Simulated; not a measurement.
# Calculations on C2H7Al

## 1. Relaxation

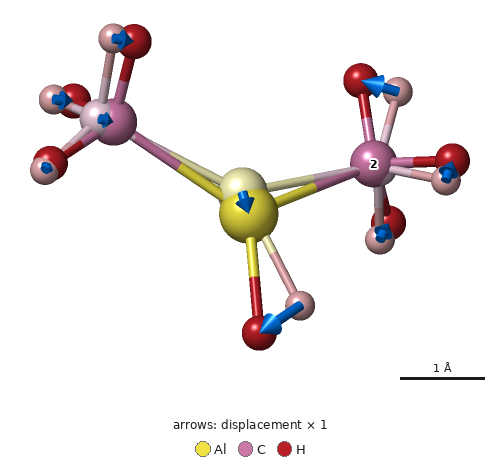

This is a relaxation of C₂H₇Al. The starting structure is drawn faded, the final one solid; blue arrows show the displacements, at their true length. The two geometries are superimposed by the best rigid fit.

Style: ball-and-stick. Shown at a tilt.

The run was meant to prepare an end point of a later path (reaction) calculation, from a guessed geometry; whether the relaxed structure still is that end point isn't judged here.

Method: RKS PBE0/6-31G*.

The input:
```yaml
crystal:
  periodic: [false, false, false]
  atoms:
    - { symbol: Al, position_ang: [0.24197, 0.021564, -0.023193] }
    - { symbol: C, position_ang: [0.98356, -0.025877, 1.776926] }
    - { symbol: H, position_ang: [0.430349, -0.139543, 2.716242] }
    - { symbol: H, position_ang: [1.739803, -0.821635, 1.725164] }
    - { symbol: H, position_ang: [1.5569, 0.911104, 1.833206] }
    - { symbol: H, position_ang: [1.730819, 0.150441, -0.462067] }
    - { symbol: C, position_ang: [-1.501138, -0.017448, -0.914918] }
    - { symbol: H, position_ang: [-2.027279, -0.958637, -0.709732] }
    - { symbol: H, position_ang: [-2.147104, 0.786495, -0.539513] }
    - { symbol: H, position_ang: [-1.423781, 0.093538, -2.001815] }
basis:
  gaussian: { orbitals: "6-31G*" }
hamiltonian:
  xc: pbe0
relax:
  f_tol: 0.03
  max_steps: 50
output:
  orbitals: {}
```

Launched with:
```bash
dft run input.yaml --threads 1 --pin off --max-ram 2048MiB --backend cpu --events-out ev --progress --plain --runs-dir out
```

Question: Which element moves most?

Answer: Hydrogen: up to 0.74 Å, against 0.28 Å for aluminium.

Question: What did the optimiser do to the structure, and how much energy did it gain?

Answer: The atom that moves furthest after the best rigid fit is H6 (0.74 Å). By element the largest moves are H 0.74 Å, Al 0.28 Å, C 0.18 Å. Some distances before and after: Al1–H6 1.558 → 1.605 Å, Al1–C2 1.947 → 1.965 Å, Al1–C7 1.958 → 1.966 Å. Bond angles that change, for instance: C2–Al1–H6 84.2° → 118.2°, C2–Al1–C7 139.4° → 121.9°, H6–Al1–C7 136.4° → 119.8°. The energy falls by 13.4 kcal/mol in 6 geometry steps. The largest force component goes from 1.6 to 0.015 eV/Å. The run took 19 s on 1 thread of Arm Neoverse V1, on a shared host, peak memory 0.12 GiB.

## 2. Relaxation

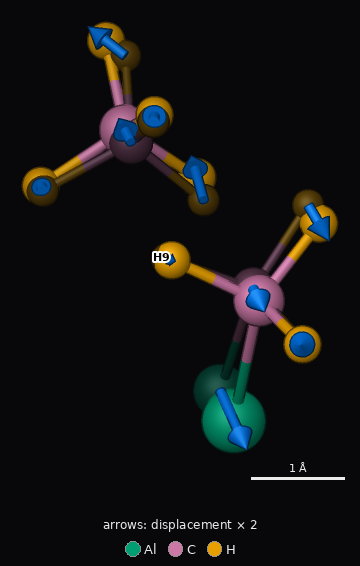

This is a relaxation of C$_{2}$H$_{7}$Al. The starting structure is drawn faded, the final one solid; blue arrows show the displacements, magnified 2 times. The two geometries are superimposed by the best rigid fit.

Style: ball-and-stick. Shown from a free direction.

The run was meant to prepare an end point of a later path (reaction) calculation, from a guessed geometry; whether the relaxed structure still is that end point isn't judged here.

The calculation used an electronic-structure code, RKS PBE0/6-31G*.

The input:
```yaml
crystal:
  periodic: [false, false, false]
  atoms:
    - { symbol: Al, position_ang: [0.287611, 0.81205, -1.328712] }
    - { symbol: C, position_ang: [1.262135, -0.067818, 1.562007] }
    - { symbol: H, position_ang: [0.201482, -0.316863, 1.478906] }
    - { symbol: H, position_ang: [1.686918, -0.599547, 2.418063] }
    - { symbol: H, position_ang: [1.38582, 1.009195, 1.707191] }
    - { symbol: H, position_ang: [1.80297, -0.37472, 0.652159] }
    - { symbol: C, position_ang: [-1.47895, 0.001463, -0.837814] }
    - { symbol: H, position_ang: [-1.413164, -1.022372, -0.435436] }
    - { symbol: H, position_ang: [-2.019845, 0.606256, -0.08836] }
    - { symbol: H, position_ang: [-2.130877, -0.047644, -1.727703] }
basis:
  gaussian: { orbitals: "6-31G*" }
hamiltonian:
  xc: pbe0
relax:
  f_tol: 0.03
  max_steps: 50
```

Run as
```bash
dft run input.yaml --threads 1 --pin off --max-ram 2048MiB --backend cpu --events-out ev --progress --plain --runs-dir out
```

What did the optimiser do to the structure, and how much energy did it gain?

The largest move after the best rigid fit is that of Al1, 0.46 Å. Largest moves by element: Al 0.46 Å, H 0.37 Å, C 0.22 Å. Among the contacts that change: C2–H6 1.102 → 1.094 Å, Al1–C7 2.005 → 2.000 Å. Among the angles between lasting bonds that change: Al1–C7–H8 114.4° → 112.1°. After 5 accepted moves (6 points after the start) the energy has fallen by 0.049 eV. The largest force component goes from 0.24 to 0.013 eV/Å. The line search rejected the trial step at point 2 of the run, counted from 0. Cost: 18 s on 1 thread of Arm Neoverse V1, on a shared host, peak memory 0.12 GiB.

Limits of the set-up: the start holds two separate molecules, 2.6 Å apart at their closest, whose relative position is a soft coordinate and is computed without a dispersion correction.

## 3. Path

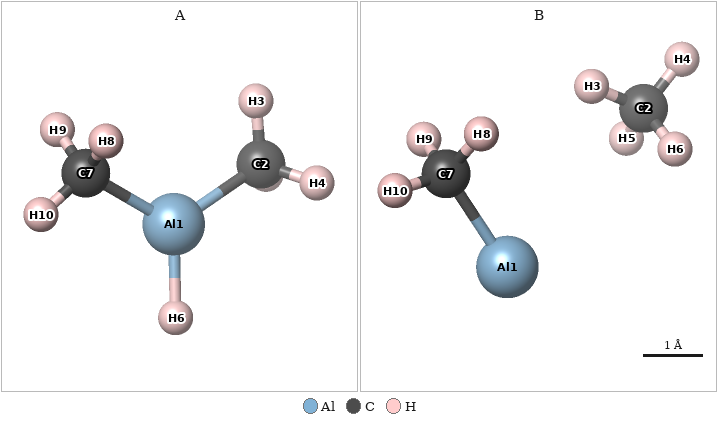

The two relaxed end points of a path for C₂H₇Al. Style: ball-and-stick. Shown at a tilt.

Level of theory: RKS PBE0/6-31G* in the program.

Settings: 5 movable images; climbing image; force threshold 0.05 eV/Å; iteration limit 60.

Start:
```xyz
10

Al    0.4863    0.0624   -0.1450
C     0.9297   -0.0202    1.7671
H     0.0548   -0.1305    2.4169
H     1.6067   -0.8595    1.9770
H     1.4657    0.8845    2.0856
H     1.6901    0.1888   -1.1983
C    -1.3700   -0.0158   -0.7865
H    -1.8440   -0.9667   -0.5076
H    -1.9861    0.7727   -0.3341
H    -1.4490    0.0843   -1.8747
```

End:
```xyz
10

Al    0.0494    0.9956   -1.6640
C     1.4045   -0.1823    1.7191
H     0.3588   -0.4402    1.5301
H     1.7310   -0.6601    2.6465
H     1.5054    0.9018    1.8153
H     2.0290   -0.5341    0.8930
C    -1.6149    0.1166   -0.9884
H    -1.4436   -0.9347   -0.7096
H    -2.0203    0.6203   -0.0971
H    -2.4152    0.1173   -1.7446
```

Predict the minimum-energy path and its barrier.

Answer. The energy climbs by 72.5 kcal/mol to image 2 and then falls by 51.5 kcal/mol, so the end point sits at +21.0 kcal/mol. Breaking: Al1–C2 (1.96 → 2.25 at the top → 3.83 Å), Al1–H6 (1.60 → 1.59 at the top → 3.58 Å). Forming: C2–H6 (3.07 → 1.72 at the top → 1.09 Å). The band is converged. At the top, the vibrational analysis gives one imaginary mode (1284i cm⁻¹), as a transition state must have.

Energies of the converged images:

| image | path (Å) | E (kcal/mol) |
| --- | --- | --- |
| 0 | 0.00 | 0.0 |
| 1 | 1.51 | 1.9 |
| 2 | 3.03 | 72.5 |
| 3 | 3.95 | 24.8 |
| 4 | 4.87 | 21.1 |
| 5 | 5.79 | 21.1 |
| 6 | 6.71 | 21.0 |

The geometry at the top of the path:

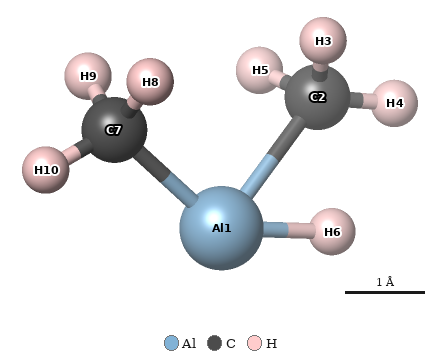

The run took 3.3 min on 1 thread of Arm Neoverse V1 (shared host), peak memory 0.12 GiB.
